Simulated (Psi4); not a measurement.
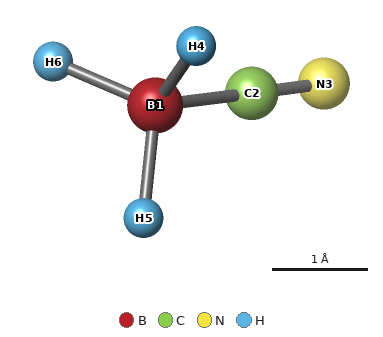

**Figure 1.** The structure (ball-and-stick view, seen at a tilt; atoms are numbered from 1 in the order of the input).

**CH3BN (charge −1): field calculation**

The run: field calculation of CH3BN, charge −1. Method and program: OMP2/6-311G, RHF, DKH3, in an applied electric field (Psi4 1.11).

The geometry comes from this level: GFN2-xTB.

**Input file (job.py)**
```python
import psi4

psi4.set_memory('1600 MB')
psi4.set_num_threads(1)
psi4.core.set_output_file('ch3bn.out', False)

with open('ch3bn.xyz') as f:
    atoms = ''.join(f.readlines()[2:])
geom = psi4.geometry('-1 1\n' + atoms + 'symmetry c1\nno_reorient\nno_com')

options = {'reference': 'rhf', 'scf_type': 'df', 'mp2_type': 'df', 'perturb_h': True, 'perturb_with': 'dipole', 'perturb_dipole': [-0.0, -0.0, -0.02], 'relativistic': 'dkh', 'dkh_order': 3}
psi4.set_options(options)

e, wfn = psi4.energy("omp2/6-311G", return_wfn=True)
print(f'omp2/6-311G energy: {e:.10f} Eh')
```

**File ch3bn.xyz**
```
6
CH3BN
B     -0.008840    -0.000890    -0.515200
C      0.012590     0.003010     1.039770
N      0.037140     0.002160     2.198270
H      1.146410     0.004020    -0.920920
H     -0.598610     1.000520    -0.903260
H     -0.588700    -1.008830    -0.898660
```

Command:
```bash
python job.py
```

**Output**
```
Relativistic analytic gradients are not implemented yet, re-routing to finite differences.
    For method 'OMP2', SCF Algorithm Type (re)set to DISK_DF.

   => Loading Basis Set <=

    Name: 6-311G
    Role: ORBITAL
    Keyword: BASIS

         ---------------------------------------------------------
                                   SCF
                              RHF Reference
                        1 Threads,   1525 MiB Core
         ---------------------------------------------------------

  ==> Geometry <==

    Molecular point group: c1
    Full point group: C1

    Geometry (in Angstrom), charge = -1, multiplicity = 1:

       Center              X                  Y                   Z               Mass
    ------------   -----------------  -----------------  -----------------  -----------------
         B           -0.008840000000    -0.000890000000    -0.515200000000    11.009305360000
         C            0.012590000000     0.003010000000     1.039770000000    12.000000000000
         N            0.037140000000     0.002160000000     2.198270000000    14.003074004430
         H            1.146410000000     0.004020000000    -0.920920000000     1.007825032230
         H           -0.598610000000     1.000520000000    -0.903260000000     1.007825032230
         H           -0.588700000000    -1.008830000000    -0.898660000000     1.007825032230

  Running in c1 symmetry.

  Rotational constants: A =      4.14242  B =      0.19132  C =      0.19132 [cm^-1]
  Rotational constants: A = 124186.77027  B =   5735.68027  C =   5735.61195 [MHz]
  Nuclear repulsion =   50.420894203390915

  Charge       = -1
  Multiplicity = 1
  Electrons    = 22
  Nalpha       = 11
  Nbeta        = 11

  ==> Algorithm <==

  SCF Algorithm Type is DISK_DF.
  DIIS enabled.
  MOM disabled.
  Fractional occupation disabled.
  Guess Type is SAD.
  Energy threshold   = 1.00e-08
  Density threshold  = 1.00e-08
  Integral threshold = 1.00e-12

  ==> Primary Basis <==

  Basis Set: 6-311G
    Blend: 6-311G
    Number of shells: 30
    Number of basis functions: 48
    Number of Cartesian functions: 48
    Spherical Harmonics?: true
    Max angular momentum: 1

   => Loading Basis Set <=

    Name: (6-311G AUX)
    Role: JKFIT
    Keyword: DF_BASIS_SCF

   => Loading Basis Set <=

    Name: (6-311G AUX)
    Role: DECON
    Keyword: BASIS_RELATIVISTIC

  ==> Integral Setup <==

  ==> DiskDFJK: Density-Fitted J/K Matrices <==

    J tasked:                  Yes
    K tasked:                  Yes
    wK tasked:                  No
    Integrals threads:           1
    Memory [MiB]:             1144
    Algorithm:                Core
    Integral Cache:           SAVE
    Schwarz Cutoff:          1E-12
    Fitting Condition:       1E-10

   => Auxiliary Basis Set <=

  Basis Set: (6-311G AUX)
    Blend: CC-PVTZ-JKFIT
    Number of shells: 105
    Number of basis functions: 327
    Number of Cartesian functions: 393
    Spherical Harmonics?: true
    Max angular momentum: 4

  Perturbing V by -0.020000 mu(z).
    Computing 3-order Douglas-Kroll-Hess integrals.
    Adding Douglas-Kroll-Hess corrections to the potential integrals.
  Minimum eigenvalue in the overlap matrix is 4.1227034951E-03.
  Reciprocal condition number of the overlap matrix is 7.4966841752E-04.
    Using symmetric orthogonalization.

  ==> Pre-Iterations <==

  SCF Guess: Superposition of Atomic Densities via on-the-fly atomic UHF (no occupation information).

   -------------------------
    Irrep   Nso     Nmo
   -------------------------
     A         48      48
   -------------------------
    Total      48      48
   -------------------------

  ==> Iterations <==

                           Total Energy        Delta E     RMS |[F,P]|

   @DF-RHF iter SAD:  -117.59532383119216   -1.17595e+02   0.00000e+00
   @DF-RHF iter   1:  -118.69986767427284   -1.10454e+00   6.71184e-03 DIIS/ADIIS
   @DF-RHF iter   2:  -118.76979909486155   -6.99314e-02   2.48347e-03 DIIS/ADIIS
   @DF-RHF iter   3:  -118.77640479762815   -6.60570e-03   7.34769e-04 DIIS/ADIIS
   @DF-RHF iter   4:  -118.77718090757128   -7.76110e-04   4.37345e-04 DIIS/ADIIS
   @DF-RHF iter   5:  -118.77745557685716   -2.74669e-04   4.08535e-05 DIIS
   @DF-RHF iter   6:  -118.77746125064891   -5.67379e-06   1.05558e-05 DIIS
   @DF-RHF iter   7:  -118.77746143094180   -1.80293e-07   2.28832e-06 DIIS
   @DF-RHF iter   8:  -118.77746144016471   -9.22292e-09   5.25233e-07 DIIS
   @DF-RHF iter   9:  -118.77746144083551   -6.70795e-10   1.05860e-07 DIIS
   @DF-RHF iter  10:  -118.77746144085356   -1.80478e-11   1.29904e-08 DIIS
   @DF-RHF iter  11:  -118.77746144085400   -4.40536e-13   3.83492e-09 DIIS
  Energy and wave function converged.

  ==> Post-Iterations <==

    Orbital Energies [Eh]
    ---------------------

    Doubly Occupied:

       1A    -15.331841     2A    -11.015699     3A     -7.361367
       4A     -0.986950     5A     -0.574204     6A     -0.359685
       7A     -0.286643     8A     -0.286382     9A     -0.279716
      10A     -0.196604    11A     -0.196548

    Virtual:

      12A      0.339280    13A      0.378855    14A      0.379233
      15A      0.410936    16A      0.479963    17A      0.480041
      18A      0.545197    19A      0.545355    20A      0.566102
      21A      0.822630    22A      0.856539    23A      0.856703
      24A      0.899617    25A      0.912983    26A      0.913155
      27A      0.967108    28A      1.022247    29A      1.207042
      30A      1.207126    31A      1.233172    32A      1.585481
      33A      1.789789    34A      2.390757    35A      2.390809
      36A      2.462539    37A      2.819218    38A      2.895114
      39A      2.895627    40A      3.311656    41A      3.311730
      42A      3.585442    43A      4.450570    44A      4.450639
      45A      4.680745    46A     15.216375    47A     24.665521
      48A     36.656309

    Final Occupation by Irrep:
              A
    DOCC [    11 ]
    NA   [    11 ]
    NB   [    11 ]

  @DF-RHF Final Energy:  -118.77746144085400

   => Energetics <=

    Nuclear Repulsion Energy =             50.4208942033909153
    One-Electron Energy =                -264.6454364140826101
    Two-Electron Energy =                  95.4470807698377115
    Total Energy =                       -118.7774614408539975

Computation Completed

Properties will be evaluated at   0.000000,   0.000000,   0.000000 [a0]

Properties computed using the SCF density matrix

 Multipole Moments:

 ------------------------------------------------------------------------------------
     Multipole            Electronic (a.u.)      Nuclear  (a.u.)        Total (a.u.)
 ------------------------------------------------------------------------------------

 L = 1.  Multiply by 2.5417464519 to convert [e a0] to [Debye]
 Dipole X            :         -0.4857890            0.4732252           -0.0125638
 Dipole Y            :         -0.0477854            0.0461849           -0.0016005
 Dipole Z            :        -31.0495377           30.8548246           -0.1947131
 Magnitude           :                                                    0.1951246

 ------------------------------------------------------------------------------------

	total time  =          1 seconds =       0.02 minutes
  Constructing Basis Sets for DFOCC...

   => Loading Basis Set <=

    Name: (6-311G AUX)
    Role: JKFIT
    Keyword: DF_BASIS_SCF

   => Loading Basis Set <=

    Name: (6-311G AUX)
    Role: RIFIT
    Keyword: DF_BASIS_CC

  Module DFOCC Options:
  ----------------------------------------------------------------------------
  ACTIVE                        => (empty)
  BASIS_RELATIVISTIC            => (empty)
  BENCH                         => (empty)
  CC_DIIS_MAX_VECS              => (empty)
  CC_DIIS_MIN_VECS              => (empty)
  CC_LAMBDA                     => (empty)
  CC_MAXITER                    => (empty)
  CC_TYPE                       => (empty)
  CHOLESKY                      => FALSE           !
  CHOLESKY_TOLERANCE            => (empty)
  CI_TYPE                       => (empty)
  COMPUT_S2                     => (empty)
  CUBEPROP_BASIS_FUNCTIONS      => (empty)
  CUBEPROP_FILEPATH             => (empty)
  CUBEPROP_ISOCONTOUR_THRESHOLD => (empty)
  CUBEPROP_ORBITALS             => (empty)
  CUBEPROP_TASKS                => (empty)
  CUBIC_BASIS_TOLERANCE         => (empty)
  CUBIC_BLOCK_MAX_POINTS        => (empty)
  CUBIC_GRID_OVERAGE            => (empty)
  CUBIC_GRID_SPACING            => (empty)
  CUTOFF                        => (empty)
  DDX                           => (empty)
  DEBUG                         => (empty)
  DERTYPE                       => (empty)
  DF_BASIS_CC                   => (empty)
  DIE_IF_NOT_CONVERGED          => (empty)
  DKH_ORDER                     => 3               !
  DOCC                          => (empty)
  DO_DIIS                       => (empty)
  DO_LEVEL_SHIFT                => (empty)
  DO_SCS                        => FALSE           !
  DO_SOS                        => FALSE           !
  E3_SCALE                      => (empty)
  EKT_IP                        => (empty)
  EXTERNAL_POTENTIAL_SYMMETRY   => (empty)
  E_CONVERGENCE                 => 1e-06           !
  FREEZE_CORE                   => (empty)
  FREEZE_CORE_POLICY            => (empty)
  FROZEN_DOCC                   => (empty)
  FROZEN_UOCC                   => (empty)
  HESS_TYPE                     => (empty)
  INTEGRAL_CUTOFF               => (empty)
  INTEGRAL_PACKAGE              => (empty)
  LEVEL_SHIFT                   => (empty)
  LINEQ_SOLVER                  => (empty)
  LITERAL_CFOUR                 => (empty)
  LS_THC_BASIS_TOLERANCE        => (empty)
  LS_THC_DF                     => (empty)
  LS_THC_PRUNING_SCHEME         => (empty)
  LS_THC_RADIAL_POINTS          => (empty)
  LS_THC_SPHERICAL_POINTS       => (empty)
  LS_THC_S_EPSILON              => (empty)
  LS_THC_WEIGHTS_TOLERANCE      => (empty)
  MAT_NUM_COLUMN_PRINT          => (empty)
  MAX_MOGRAD_CONVERGENCE        => (empty)
  MAX_RADIAL_MOMENT             => (empty)
  MBIS_D_CONVERGENCE            => (empty)
  MBIS_MAXITER                  => (empty)
  MBIS_PRUNING_SCHEME           => (empty)
  MBIS_RADIAL_POINTS            => (empty)
  MBIS_SPHERICAL_POINTS         => (empty)
  MOLDEN_WITH_VIRTUAL           => (empty)
  MOLDEN_WRITE                  => (empty)
  MO_DIIS_NUM_VECS              => (empty)
  MO_MAXITER                    => (empty)
  MO_STEP_MAX                   => (empty)
  MP2_AMP_TYPE                  => (empty)
  MP2_OS_SCALE                  => (empty)
  MP2_SOS_SCALE                 => (empty)
  MP2_SOS_SCALE2                => (empty)
  MP2_SS_SCALE                  => (empty)
  MP2_TYPE                      => DF              !
  MP_TYPE                       => (empty)
  NAT_ORBS                      => FALSE           !
  NUM_FROZEN_DOCC               => (empty)
  NUM_FROZEN_UOCC               => (empty)
  NUM_GPUS                      => (empty)
  OCC_ORBS_PRINT                => (empty)
  OEPROP                        => (empty)
  OO_SCALE                      => (empty)
  OPT_METHOD                    => (empty)
  ORBITAL_OPTIMIZER_PACKAGE     => (empty)
  ORB_OPT                       => TRUE            !
  ORB_RESP_SOLVER               => (empty)
  ORTH_TYPE                     => (empty)
  PARENT_SYMMETRY               => (empty)
  PCG_BETA_TYPE                 => (empty)
  PCG_CONVERGENCE               => (empty)
  PCG_MAXITER                   => (empty)
  PCM                           => (empty)
  PE                            => (empty)
  PPL_TYPE                      => (empty)
  PRINT                         => (empty)
  PRINT_NOONS                   => (empty)
  PROPERTIES                    => (empty)
  PROPERTIES_ORIGIN             => (empty)
  PUREAM                        => (empty)
  QCHF                          => (empty)
  QC_MODULE                     => (empty)
  RAS1                          => (empty)
  RAS2                          => (empty)
  RAS3                          => (empty)
  RAS4                          => (empty)
  READ_SCF_3INDEX               => (empty)
  REGULARIZATION                => (empty)
  REG_PARAM                     => (empty)
  RELATIVISTIC                  => DKH             !
  REMP_A                        => (empty)
  RESTRICTED_DOCC               => (empty)
  RESTRICTED_UOCC               => (empty)
  RMS_MOGRAD_CONVERGENCE        => (empty)
  R_CONVERGENCE                 => (empty)
  SCF_TYPE                      => DISK_DF         !
  SCREENING                     => (empty)
  SCS_TYPE                      => (empty)
  SOCC                          => (empty)
  SOS_TYPE                      => (empty)
  TRIPLES_IABC_TYPE             => (empty)
  WFN                           => (empty)
  WFN_TYPE                      => DF-OMP2         !
  WRITER_FILE_LABEL             => (empty)
  ZORA_BASIS_TOLERANCE          => (empty)
  ZORA_NR_DEBUG                 => (empty)
  ZORA_PRUNING_SCHEME           => (empty)
  ZORA_RADIAL_POINTS            => (empty)
  ZORA_SPHERICAL_POINTS         => (empty)

	Warning: cc_lambda option is changed to TRUE
	For this residual convergence, default PCG convergence is:     1.00e-07
	For this energy convergence, default RMS orbital gradient is:     3.16e-07
	For this energy convergence, default MAX orbital gradient is:     2.00e-06

 ==============================================================================
 ==============================================================================
 ==============================================================================

                      DF-OMP2 (DF-OO-MP2)

 ==============================================================================
 ==============================================================================
 ==============================================================================

	MO Hessian type is changed to 'HF'
	MO spaces...

	 FC   OCC   VIR   FV
	----------------------
	  0   11    37    0
	Reading DF integrals from disk ...
	Number of basis functions in the DF-HF basis: 327
	Number of basis functions in the DF-CC basis: 333

	Minimum required memory for amplitudes:      3.79 MB

	Computing DF-MP2 energy using SCF MOs (Canonical DF-MP2)...
	=======================================================================
	Nuclear Repulsion Energy (a.u.)    :    50.42089420339092
	DF-HF Energy (a.u.)                :  -118.77746144085400
	REF Energy (a.u.)                  :  -118.77746144085400
	DF-MP2 Correlation Energy (a.u.)   :    -0.34643882027965
	DF-MP2 Total Energy (a.u.)         :  -119.12390026113366
	=======================================================================

	Number of independent-pairs: 407

 ==============================================================================
 ================ Performing DF-OMP2 iterations... ============================
 ==============================================================================
	            Minimizing DF-MP2-L Functional
	            ------------------------------
 Iter       E_total           DE           RMS MO Grad      MAX MO Grad      RMS T2
 ----    ---------------    ----------     -----------      -----------     ----------
	successfully fired up coupled DIIS...
   1     -119.1307029070     -6.80e-03       5.83e-04         4.08e-03        2.99e-05
   2     -119.1307505433     -4.76e-05       6.87e-05         7.25e-04        3.66e-06
   3     -119.1307519241     -1.38e-06       9.36e-06         1.14e-04        5.24e-07
   4     -119.1307519597     -3.56e-08       8.70e-07         7.11e-06        3.25e-08
   5     -119.1307519599     -1.92e-10       5.52e-07         4.84e-06        1.28e-08
   6     -119.1307519601     -1.48e-10       4.09e-08         3.25e-07        1.47e-09

 ==============================================================================
 ======================== DF-OMP2 ITERATIONS ARE CONVERGED ====================
 ==============================================================================

	Computing MP2 energy using optimized MOs...
	=======================================================================
	Nuclear Repulsion Energy (a.u.)    :    50.42089420339092
	DF-HF Energy (a.u.)                :  -118.77746144085400
	REF Energy (a.u.)                  :  -118.77016179690075
	DF-MP2 Correlation Energy (a.u.)   :    -0.35329051927725
	DF-MP2 Total Energy (a.u.)         :  -119.13075196013125
	=======================================================================

	=======================================================================
	================ DF-OMP2 FINAL RESULTS ================================
	=======================================================================
	Nuclear Repulsion Energy (a.u.)    :    50.42089420339092
	DF-HF Energy (a.u.)                :  -118.77746144085400
	REF Energy (a.u.)                  :  -118.77016179690075
	DF-OMP2 Correlation Energy (a.u.)  :    -0.35329051920360
	Edfomp2 - Eref (a.u.)              :    -0.36059016315684
	DF-OMP2 Total Energy (a.u.)        :  -119.13075196005759
	=======================================================================

	total time  =          2 seconds =       0.03 minutes
```

**Standard output**
```
omp2/6-311G energy: -119.1307519601 Eh
```

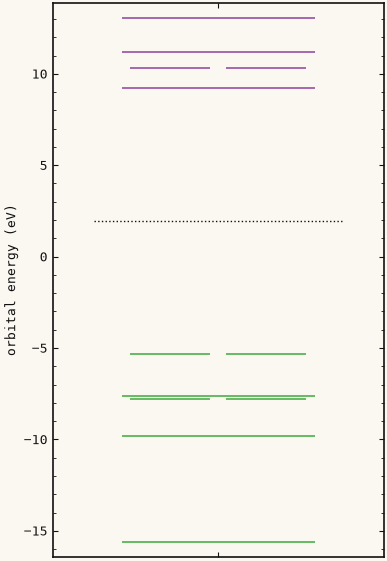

**Figure 2.** Orbital energies near the frontier (SCF reference); the dotted line parts filled from empty levels, and levels within 0.02 eV of each other stand side by side. Highest filled −5.35 eV, lowest empty 9.23 eV, 14.58 eV apart.

**Results in brief**

| quantity | value |
| --- | --- |
| outcome | converged |
| total energy | −119.130752 hartree |
| SCF energy | −118.777461 hartree |
| MP2 energy | −119.123900 hartree |
| correlation energy | −0.353291 hartree |
| basis functions | 48 |
| HOMO of the SCF reference | −5.35 eV |
| LUMO of the SCF reference | 9.23 eV |
| hardware | 1 thread of Intel Xeon @ 2.50GHz (Skylake/Cascade Lake), 16 GiB of memory available, shared host |
| wall time | 4.5 s |
| peak memory | 0.21 GiB |
